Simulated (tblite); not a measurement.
# C2H9FSi2 (SMILES C[SiH2]C[SiH2]F) at GFN2-xTB

What is the electronic atomisation energy of C2H9FSi2 at GFN2-xTB? 

The calculation is run with tblite 0.8.0.

23 further runs of the same task are left out: 23 set aside as unsound or not needed.

### 1 The system as given

The species is C2H9FSi2 (14 atoms), meant as a singlet with charge 0. As SMILES, `C[SiH2]C[SiH2]F`. The coordinates come from a PBE0-D4/def2-TZVP relaxation. This is one conformer, not always the lowest.

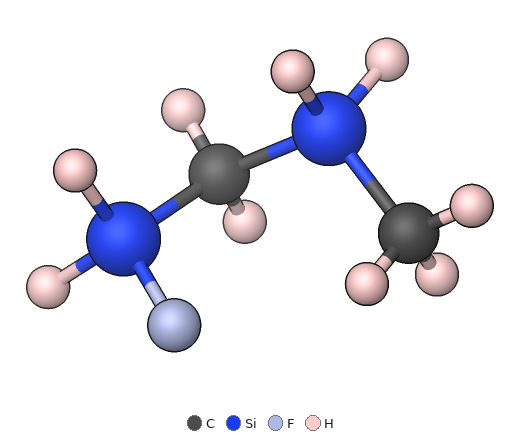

The structure, seen from a chosen angle (carbon dark grey, silicon blue, fluorine light blue, hydrogen pink).

### 2 Energy and forces at GFN2-xTB

script.py

```python
import json
import numpy as np
from tblite.interface import Calculator

symbols = ["C", "Si", "C", "Si", "F", "H", "H", "H", "H", "H", "H", "H", "H", "H"]
numbers = np.array([6, 14, 6, 14, 9, 1, 1, 1, 1, 1, 1, 1, 1, 1])
positions = np.array([
    [-1.515600, 1.250100, 0.556400],
    [-0.019000, 0.344000, 1.207200],
    [0.417300, -1.130800, 0.123700],
    [1.119200, -0.721000, -1.539100],
    [0.151200, 0.320000, -2.289300],
    [-1.754300, 2.108000, 1.189200],
    [-2.388800, 0.593000, 0.536600],
    [-1.338100, 1.608400, -0.459800],
    [-0.274600, -0.135200, 2.595200],
    [1.157100, 1.258700, 1.257900],
    [1.169600, -1.733000, 0.648700],
    [-0.468900, -1.763900, 0.005100],
    [2.446900, -0.070800, -1.406600],
    [1.224400, -1.913500, -2.417700],
]) / 0.529177210903  # angstrom to bohr

calc = Calculator("GFN2-xTB", numbers, positions, charge=0, uhf=0)
calc.set("verbosity", 0)
calc.set("accuracy", 0.1)
calc.add("spin-polarization", 1.0)
res = calc.singlepoint()

print(f"total energy: {res.get('energy') * 627.5095:.8f} kcal/mol")
eps = np.atleast_2d(res.get("orbital-energies")) * 27.211386
occ = np.atleast_2d(res.get("orbital-occupations"))
filled = occ.sum(axis=0) if eps.shape[0] == 1 else occ[0]
homo = np.nonzero(filled > 0.5)[0].max()
print("  MO   occupation   energy/eV")
for i in range(max(0, homo - 4), min(eps.shape[1], homo + 5)):
    print(f"{i + 1:4d} {filled[i]:10.4f} {eps[0, i]:12.4f}")
mu = res.get("dipole") * 2.541746
print(f"|mu|: {np.linalg.norm(mu):.4f} D, components " + " ".join(f"{c:.4f}" for c in mu))
q = res.get("charges")
g = res.get("gradient")
print("atom     charge      dE/dx        dE/dy        dE/dz   (Eh/bohr)")
for i, s in enumerate(symbols):
    print(f"{s:<2}{i + 1:<3} {q[i]:9.4f} {g[i, 0]:12.7f} {g[i, 1]:12.7f} {g[i, 2]:12.7f}")
print(f"gradient norm {np.linalg.norm(g):.6f} Eh/bohr")
out = {k: np.asarray(res.get(k)).tolist() for k in ("energy", "gradient", "charges", "dipole", "orbital-energies", "orbital-occupations")}
out.update(symbols=symbols, positions=(positions * 0.529177210903).tolist())
json.dump(out, open("results.json", "w"))
```

The run is started by

```
$ python script.py
```

The program printed:

```text
total energy: -10738.69038057 kcal/mol
  MO   occupation   energy/eV
  12     1.0000     -11.8103
  13     1.0000     -11.5604
  14     1.0000     -11.2482
  15     1.0000     -11.0074
  16     1.0000     -10.8009
  17     0.0000      -4.8544
  18     0.0000      -4.7273
  19     0.0000      -4.4379
  20     0.0000      -4.0692
|mu|: 1.2420 D, components 0.0635 -1.0071 0.7241
atom     charge      dE/dx        dE/dy        dE/dz   (Eh/bohr)
C 1     -0.2030    0.0094401   -0.0050098    0.0039435
Si2      0.4693   -0.0122854   -0.0053973   -0.0169473
C 3     -0.2563    0.0030446    0.0132986   -0.0091743
Si4      0.5433   -0.0192850    0.0036422    0.0159890
F 5     -0.2798    0.0002788   -0.0006741    0.0017111
H 6      0.0235    0.0001670    0.0029701    0.0038179
H 7      0.0308   -0.0018998   -0.0038064    0.0007520
H 8      0.0417    0.0024680    0.0003997   -0.0037875
H 9     -0.1071   -0.0005775   -0.0013306    0.0053243
H 10    -0.1065    0.0048855    0.0035534   -0.0001251
H 11     0.0080    0.0050696   -0.0008451    0.0012714
H 12     0.0243   -0.0028620   -0.0004304   -0.0015033
H 13    -0.0955    0.0091098    0.0016585    0.0022951
H 14    -0.0925    0.0024464   -0.0080287   -0.0035668
gradient norm 0.043059 Eh/bohr
```

Run time: 0.3 s. Hardware: 1 thread of Intel Xeon at 2.50GHz (Skylake/Cascade Lake), shared host.

### 3 The C atom: the energy at GFN2-xTB

run.py

```python
"""GFN2-xTB single point"""
import json
import numpy as np
from tblite.interface import Calculator

symbols = ["C"]
numbers = np.array([6])
positions = np.array([  # bohr
    [0.000000, 0.000000, 0.000000],
])

tb = Calculator("GFN2-xTB", numbers, positions, charge=0, uhf=2)
tb.set("accuracy", 0.1)
tb.add("spin-polarization", 1.0)
sp = tb.singlepoint()

print(f"total energy: {sp.get('energy') * 627.5095:.8f} kcal/mol")
eps = np.atleast_2d(sp.get("orbital-energies")) * 27.211386
occ = np.atleast_2d(sp.get("orbital-occupations"))
filled = occ.sum(axis=0) if eps.shape[0] == 1 else occ[0]
homo = np.nonzero(filled > 0.5)[0].max()
print(f"HOMO {eps[0, homo]:.4f} eV")
if homo + 1 < eps.shape[1]:
    print(f"LUMO {eps[0, homo + 1]:.4f} eV, gap {eps[0, homo + 1] - eps[0, homo]:.4f} eV")
mu = sp.get("dipole") * 2.541746
print(f"dipole: {np.linalg.norm(mu):.4f} D, components " + " ".join(f"{c:.4f}" for c in mu))
q = sp.get("charges")
print("Charges:", " ".join(f"{s}{i + 1}={c:+.4f}" for i, (s, c) in enumerate(zip(symbols, q))))
out = {k: np.asarray(sp.get(k)).tolist() for k in ("energy", "gradient", "charges", "dipole", "orbital-energies", "orbital-occupations")}
out.update(symbols=symbols, positions=(positions * 0.529177210903).tolist())
json.dump(out, open("results.json", "w"))
```

Run the same way, it converges to -1.83865 Eh (log not shown).

### 4 The F atom: a single-point energy at GFN2-xTB

input.xyz

```xyz
1
start geometry
F      0.000000     0.000000     0.000000
```

job.py

```python
# GFN2-xTB single point
import json
import numpy as np
from tblite.interface import Calculator
from tblite.interface import symbols_to_numbers

symbols = list(map(str, np.loadtxt("input.xyz", skiprows=2, usecols=0, dtype=str, ndmin=1)))
numbers = np.array(symbols_to_numbers(symbols))
positions = np.loadtxt("input.xyz", skiprows=2, usecols=(1, 2, 3), ndmin=2) / 0.529177210903

tb = Calculator("GFN2-xTB", numbers, positions, charge=0, uhf=1)
tb.set("accuracy", 0.1)
tb.add("spin-polarization", 1.0)
wfn = tb.singlepoint()

print(f"total energy: {wfn.get('energy') * 27.211386:.8f} eV")
eps = np.atleast_2d(wfn.get("orbital-energies")) * 27.211386
occ = np.atleast_2d(wfn.get("orbital-occupations"))
filled = occ.sum(axis=0) if eps.shape[0] == 1 else occ[0]
homo = np.nonzero(filled > 0.5)[0].max()
print(f"HOMO {eps[0, homo]:.4f} eV")
if homo + 1 < eps.shape[1]:
    print(f"LUMO {eps[0, homo + 1]:.4f} eV, gap {eps[0, homo + 1] - eps[0, homo]:.4f} eV")
mu = wfn.get("dipole") * 2.541746
print(f"|mu|: {np.linalg.norm(mu):.4f} D, components " + " ".join(f"{c:.4f}" for c in mu))
q = wfn.get("charges")
print("Charges:", " ".join(f"{s}{i + 1}={c:+.4f}" for i, (s, c) in enumerate(zip(symbols, q))))
out = {k: np.asarray(wfn.get(k)).tolist() for k in ("energy", "gradient", "charges", "dipole", "orbital-energies", "orbital-occupations")}
out.update(symbols=symbols, positions=(positions * 0.529177210903).tolist())
json.dump(out, open("results.json", "w"))
```

Run the same way, it converges to -4.63430 Eh (log not shown).

### 5 The H atom: a single-point energy at GFN2-xTB

run.py

```python
"""GFN2-xTB single point"""
import json
import numpy as np
from tblite.interface import Calculator

symbols = ["H"]
numbers = np.array([1])
positions = np.array([  # bohr
    [0.000000, 0.000000, 0.000000],
])

tb = Calculator("GFN2-xTB", numbers, positions, charge=0, uhf=1)
tb.set("accuracy", 0.1)
tb.add("spin-polarization", 1.0)
wfn = tb.singlepoint()

print(f"E(total): {wfn.get('energy') * 2625.4996:.8f} kJ/mol")
eps = np.atleast_2d(wfn.get("orbital-energies")) * 27.211386
occ = np.atleast_2d(wfn.get("orbital-occupations"))
filled = occ.sum(axis=0) if eps.shape[0] == 1 else occ[0]
homo = np.nonzero(filled > 0.5)[0].max()
print(f"HOMO {eps[0, homo]:.4f} eV")
if homo + 1 < eps.shape[1]:
    print(f"LUMO {eps[0, homo + 1]:.4f} eV, gap {eps[0, homo + 1] - eps[0, homo]:.4f} eV")
mu = wfn.get("dipole") * 2.541746
print(f"|mu|: {np.linalg.norm(mu):.4f} D, components " + " ".join(f"{c:.4f}" for c in mu))
q = wfn.get("charges")
print("Charges:", " ".join(f"{s}{i + 1}={c:+.4f}" for i, (s, c) in enumerate(zip(symbols, q))))
out = {k: np.asarray(wfn.get(k)).tolist() for k in ("energy", "gradient", "charges", "dipole", "orbital-energies", "orbital-occupations")}
out.update(symbols=symbols, positions=(positions * 0.529177210903).tolist())
json.dump(out, open("results.json", "w"))
```

Run the same way, it converges to -0.42930 Eh (log not shown).

### 6 The Si atom: the energy at GFN2-xTB

molecule.xyz

```xyz
1

Si     0.000000     0.000000     0.000000
```

job.py

```python
"""GFN2-xTB single point with ASE"""
import json
import numpy as np
from ase.io import read
from tblite.ase import TBLite
from ase.units import kcal, mol as mol_
from ase.units import Debye

system = read("molecule.xyz")
start = system.get_positions()

system.calc = TBLite(
    method="GFN2-xTB",
    multiplicity=3,
    accuracy=0.1,
    spin_polarization=1.0,
)
print(f"Potential energy: {system.get_potential_energy() / (kcal / mol_):.6f} kcal/mol")
print(f"Dipole: {np.linalg.norm(system.get_dipole_moment()) / Debye:.4f} D")
print("Charges:", np.round(system.get_charges(), 4))
json.dump(dict(energy=system.get_potential_energy(), forces=system.get_forces().tolist(), dipole=system.get_dipole_moment().tolist(), charges=system.get_charges().tolist(),
               symbols=system.get_chemical_symbols(), start=start.tolist(), final=system.positions.tolist()), open("results.json", "w"))
```

Run the same way, it converges to -1.59836 Eh (log not shown).

### 7 What came out

Level: GFN2-xTB.

```
                                     quantity         value
                       molecule: total energy  -17.11319 Eh
                      molecule: dipole moment        1.24 D
                        molecule: HOMO energy     -10.80 eV
                        molecule: LUMO energy      -4.85 eV
                      molecule: HOMO–LUMO gap       5.95 eV
           molecule: largest force on an atom    1.302 eV/Å
                         C atom: total energy   -1.83865 Eh
                        C atom: dipole moment        0.00 D
C atom: HOMO energy (as the program lists it)     -14.11 eV
             C atom: largest force on an atom    0.000 eV/Å
                         F atom: total energy   -4.63430 Eh
                        F atom: dipole moment        0.00 D
F atom: HOMO energy (as the program lists it)     -16.56 eV
             F atom: largest force on an atom    0.000 eV/Å
                         H atom: total energy   -0.42930 Eh
                        H atom: dipole moment        0.00 D
H atom: HOMO energy (as the program lists it)     -12.66 eV
             H atom: largest force on an atom    0.000 eV/Å
                        Si atom: total energy   -1.59836 Eh
                       Si atom: dipole moment        0.00 D
            Si atom: largest force on an atom    0.000 eV/Å
                electronic atomisation energy     47.381 eV
```

In words: Taking the molecule apart into free atoms costs 47.38 eV (1093 kcal/mol), before zero-point energy and without spin-orbit coupling. The largest force (molecule) is 1.30 eV/Å: the shape isn't a stationary point for this species at this level. Tight-binding and semi-empirical models aren't fitted to free atoms, so this value can be far from the true one. Mulliken charges (molecule) run from -0.28 on F5 to +0.54 on Si4.
